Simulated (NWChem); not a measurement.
## Single-point calculation, with input and output: NaNH$_{2}$

NaNH$_{2}$, computed with r2SCAN/def2-SVP, RKS (NWChem 7.3.0).

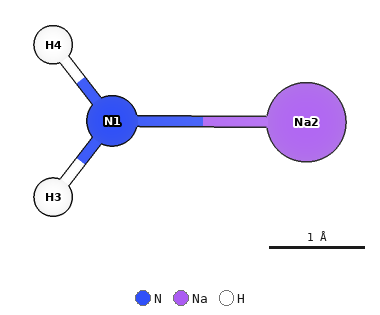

*The structure (ball-and-stick view, seen on its broad side; atoms are numbered from 1 in the order of the input). Sticks mark near contacts.*

The input:
```
start work
title "H2NNa energy"
memory 2200 mb
geometry units angstrom noautosym nocenter noautoz
   N     -0.202480     0.067380    -0.061100
   Na     1.621920    -0.184720     0.898000
   H     -1.038380    -0.494120     0.061600
   H     -0.381080     0.611480    -0.898500
end
basis "ao basis" spherical bse
   * library def2-SVP
end
dft
   xc r2scan
   grid fine
   convergence energy 1e-08
   iterations 100
   mulliken
   noprint "final vectors analysis"
end
task dft
```

Machine: 1 thread of Intel Xeon @ 2.50GHz (Skylake/Cascade Lake), 16 GiB of memory available, shared host.

Launch command:
```bash
nwchem work.nw > work.out
```

What the program printed:
```
Northwest Computational Chemistry Package (NWChem) 7.3.0
             --------------------------------------------------------

           Job information
           ---------------

    nwchem branch   = 7.3.0
    use scalapack   = T
    input           = work.nw
    prefix          = work.
    data base       = ./work.db
    status          = startup
    nproc           =        1

           Memory information
           ------------------

    heap     =     72089598 doubles =      550.0 Mbytes
    stack    =     72089595 doubles =      550.0 Mbytes
    global   =    144179200 doubles =     1100.0 Mbytes (distinct from heap & stack)
    total    =    288358393 doubles =     2200.0 Mbytes
    verify   = yes
    hardfail = no

           Directory information
           ---------------------

  0 permanent = .
  0 scratch   = .

                                NWChem Input Module
                                -------------------

                                   H2NNa energy
                                   ------------

 Scaling coordinates for geometry "geometry" by  1.889725989
 (inverse scale =  0.529177249)

                             Geometry "geometry" -> ""
                             -------------------------

 Output coordinates in angstroms (scale by  1.889725989 to convert to a.u.)

  No.       Tag          Charge          X              Y              Z
 ---- ---------------- ---------- -------------- -------------- --------------
    1 N                    7.0000    -0.20248000     0.06738000    -0.06110000
    2 Na                  11.0000     1.62192000    -0.18472000     0.89800000
    3 H                    1.0000    -1.03838000    -0.49412000     0.06160000
    4 H                    1.0000    -0.38108000     0.61148000    -0.89850000

      Atomic Mass
      -----------

      N                 14.003070
      Na                22.989800
      H                  1.007825

 Effective nuclear repulsion energy (a.u.)      31.4044441246

            Nuclear Dipole moment (a.u.)
            ----------------------------
        X                 Y               Z
 ---------------- ---------------- ----------------
    28.3540156505    -2.7266856289    16.2769658300

            XYZ format geometry
            -------------------
     4
 geometry
 N                    -0.20248000     0.06738000    -0.06110000
 Na                    1.62192000    -0.18472000     0.89800000
 H                    -1.03838000    -0.49412000     0.06160000
 H                    -0.38108000     0.61148000    -0.89850000

 ==============================================================================
                                internuclear distances
 ------------------------------------------------------------------------------
       center one      |      center two      | atomic units |  angstroms
 ------------------------------------------------------------------------------
    2 Na               |   1 N                |     3.92402  |     2.07650
    3 H                |   1 N                |     1.91699  |     1.01443
    4 H                |   1 N                |     1.91710  |     1.01449
 ------------------------------------------------------------------------------
                         number of included internuclear distances:          3
 ==============================================================================

 ==============================================================================
                                 internuclear angles
 ------------------------------------------------------------------------------
        center 1       |       center 2       |       center 3       |  degrees
 ------------------------------------------------------------------------------
    2 Na               |   1 N                |   3 H                |   126.93
    2 Na               |   1 N                |   4 H                |   126.94
    3 H                |   1 N                |   4 H                |   104.57
 ------------------------------------------------------------------------------
                            number of included internuclear angles:          3
 ==============================================================================

 Summary of "ao basis" -> "" (spherical)
 ------------------------------------------------------------------------------
       Tag                 Description            Shells   Functions and Types
 ---------------- ------------------------------  ------  ---------------------
 *                          def2-SVP                  on all atoms

                                 NWChem DFT Module
                                 -----------------

                                   H2NNa energy

                      Basis "ao basis" -> "ao basis" (spherical)
                      -----
  [basis functions not shown]

 Summary of "ao basis" -> "ao basis" (spherical)
 ------------------------------------------------------------------------------
       Tag                 Description            Shells   Functions and Types
 ---------------- ------------------------------  ------  ---------------------
 N                          def2-SVP                 6       14   3s2p1d
 Na                         def2-SVP                 7       15   4s2p1d
 H                          def2-SVP                 3        5   2s1p

 Summary of "ao basis" -> "ao basis" (spherical)
 ------------------------------------------------------------------------------
       Tag                 Description            Shells   Functions and Types
 ---------------- ------------------------------  ------  ---------------------
 N                          def2-SVP                 6       14   3s2p1d
 Na                         def2-SVP                 7       15   4s2p1d
 H                          def2-SVP                 3        5   2s1p

  Caching 1-el integrals
  itol2e modified to match energy
  convergence criterion.
  tol_rho modified to match energy
  convergence criterion.

            General Information
            -------------------
          SCF calculation type: DFT
          Wavefunction type:  closed shell.
          No. of atoms     :     4
          No. of electrons :    20
           Alpha electrons :    10
            Beta electrons :    10
          Charge           :     0
          Spin multiplicity:     1
          Use of symmetry is: off; symmetry adaption is: off
          Maximum number of iterations: 100
          AO basis - number of functions:    39
                     number of shells:    19
          Convergence on energy requested:  1.00D-08
          Convergence on density requested:  1.00D-05
          Convergence on gradient requested:  5.00D-04

              XC Information
              --------------
                      r^2SCAN Method XC Functional
               r^2SCAN metaGGA Exchange Functional  1.000
                     r^2SCAN Correlation Potential  1.000

             Grid Information
             ----------------
          Grid used for XC integration:  fine
          Radial quadrature: Mura-Knowles
          Angular quadrature: Lebedev.
          Tag              B.-S. Rad. Rad. Pts. Rad. Cut. Ang. Pts.
          ---              ---------- --------- --------- ---------
          N                   0.65       70           9.0       590
          Na                  1.80      123          10.0       770
          H                   0.35       60          11.0       590
          Grid pruning is: on
          Number of quadrature shells:   313
          Spatial weights used:  Erf1

          Convergence Information
          -----------------------
          Convergence aids based upon iterative change in
          total energy or number of iterations.
          Levelshifting, if invoked, occurs when the
          HOMO/LUMO gap drops below (HL_TOL):  1.00D-02
          DIIS, if invoked, will attempt to extrapolate
          using up to (NFOCK): 10 stored Fock matrices.

                    Damping( 0%)  Levelshifting(0.5)       DIIS
                  --------------- ------------------- ---------------
          dE  on:    start            ASAP                start
          dE off:    2 iters        100 iters           100 iters

      Screening Tolerance Information
      -------------------------------
          Density screening/tol_rho:  1.00D-11
          AO Gaussian exp screening on grid/accAOfunc:  18
          CD Gaussian exp screening on grid/accCDfunc:  20
          XC Gaussian exp screening on grid/accXCfunc:  20
          Schwarz screening/accCoul:  1.00D-09

      Superposition of Atomic Density Guess
      -------------------------------------

 Sum of atomic energies:        -217.03534921

      Non-variational initial energy
      ------------------------------

 Total energy =    -217.205218
 1-e energy   =    -364.372916
 2-e energy   =     115.763253
 HOMO         =      -0.322115
 LUMO         =      -0.053354

   Time after variat. SCF:      0.1

     ---------------------------------------------
      Total Density - Mulliken Population Analysis
     ---------------------------------------------

    Atom       Charge   Shell Charges
 -----------   ------   -------------------------------------------------------
    1 N    7     8.29   1.99  1.07  0.57  2.72  1.93  0.01
    2 Na  11    10.14   2.00  1.99  0.07  0.00  5.99  0.05  0.03
    3 H    1     0.79   0.61  0.13  0.05
    4 H    1     0.79   0.61  0.13  0.05
   Time prior to 1st pass:      0.1

 Grid_pts file          = ./work.gridpts.0
 Record size in doubles =  12289        No. of grid_pts per rec  =   3070
 Max. records in memory =     88        Max. recs in file   = *********

           Memory utilization after 1st SCF pass:
           Heap Space remaining (MW):       37.45            37451286
          Stack Space remaining (MW):       72.09            72089228

   convergence    iter        energy       DeltaE   RMS-Dens  Diis-err    time
 ---------------- ----- ----------------- --------- --------- ---------  ------
 d= 0,ls=0.0,diis     1   -217.9681766396 -2.49D+02  9.77D-02  6.45D-01     0.6
 d= 0,ls=0.0,diis     2   -216.6805838308  1.29D+00  9.28D-02  5.36D+00     1.0
 d= 0,ls=0.0,diis     3   -218.0328203409 -1.35D+00  8.23D-03  1.23D-01     1.4
 d= 0,ls=0.0,diis     4   -218.0545109842 -2.17D-02  3.95D-03  5.38D-03     1.7
 d= 0,ls=0.0,diis     5   -218.0556464594 -1.14D-03  8.68D-04  2.30D-03     2.1
  Resetting Diis
 d= 0,ls=0.0,diis     6   -218.0559471544 -3.01D-04  1.90D-04  8.15D-05     2.5
 d= 0,ls=0.0,diis     7   -218.0559571992 -1.00D-05  9.72D-05  2.20D-06     2.9
 d= 0,ls=0.0,diis     8   -218.0559558808  1.32D-06  6.70D-05  1.22D-05     3.3
 d= 0,ls=0.0,diis     9   -218.0559574948 -1.61D-06  3.14D-06  2.71D-08     3.7
 d= 0,ls=0.0,diis    10   -218.0559574978 -3.07D-09  1.38D-06  1.50D-09     4.1

         Total DFT energy =     -218.055957497829
      One electron energy =     -367.073426292834
           Coulomb energy =      139.702469136041
    Exchange-Corr. energy =      -22.089444465587
 Nuclear repulsion energy =       31.404444124551

 Numeric. integr. density =       19.999999872474

     Total iterative time =      4.0s

     ---------------------------------------------
      Total Density - Mulliken Population Analysis
     ---------------------------------------------

    Atom       Charge   Shell Charges
 -----------   ------   -------------------------------------------------------
    1 N    7     7.62   1.99  0.98  0.61  2.34  1.70  0.01
    2 Na  11    10.51   2.00  1.99  0.22 -0.02  5.98  0.26  0.07
    3 H    1     0.93   0.72  0.16  0.05
    4 H    1     0.93   0.72  0.16  0.05

     -------------------------------------------
      Total Density - Lowdin Population Analysis
     -------------------------------------------

    Atom       Charge   Shell Charges
 -----------   ------   -------------------------------------------------------
    1 N    7     7.40   1.97  0.74  0.51  2.17  1.98  0.02
    2 Na  11    10.66   2.00  1.95  0.20  0.06  5.96  0.32  0.18
    3 H    1     0.97   0.61  0.23  0.13
    4 H    1     0.97   0.61  0.23  0.13

 center of mass
 --------------
 x =   1.59970127 y =  -0.15428765 z =   0.91780920

 moments of inertia (a.u.)
 ------------------
          40.774436418850          14.643101131831         -63.922148568932
          14.643101131831         159.048272833098          10.387206258014
         -63.922148568932          10.387206258014         126.922162153921

     Multipole analysis of the density
     ---------------------------------

     L   x y z        total         alpha         beta         nuclear
     -   - - -        -----         -----         ----         -------
     0   0 0 0     -0.000000    -10.000000    -10.000000     20.000000

     1   1 0 0      1.915620    -13.219198    -13.219198     28.354016
     1   0 1 0     -0.246260      1.240213      1.240213     -2.726686
     1   0 0 1      1.028416     -7.624275     -7.624275     16.276966

     2   2 0 0     -1.492080    -55.110693    -55.110693    108.729307
     2   1 1 0      0.110150      5.609958      5.609958    -11.109766
     2   1 0 1      5.111042    -26.702856    -26.702856     58.516755
     2   0 2 0    -10.435388     -7.048184     -7.048184      3.660980
     2   0 1 1     -1.842678      3.423459      3.423459     -8.689596
     2   0 0 2     -7.391655    -21.029190    -21.029190     34.666726

 Task  times  cpu:        4.1s     wall:        4.1s
 Total times  cpu:        4.1s     wall:        4.1s
```

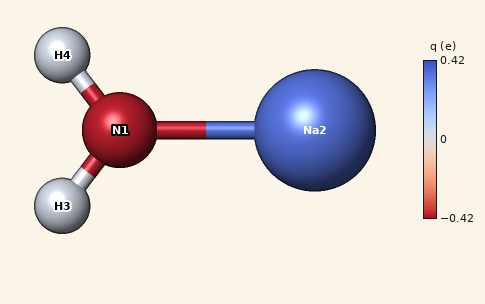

*Löwdin charges, as the colour of each atom (ball-and-stick view, seen on its broad side; atoms are numbered from 1 in the order of the input).*

By element: N −0.40, Na +0.34 and H +0.03 e.

Summary:

```csv
quantity,value
outcome,converged
total energy,−218.055957 hartree
basis functions,39
dipole moment,5.56 D
wall time,4.8 s
peak memory,0.11 GiB
```
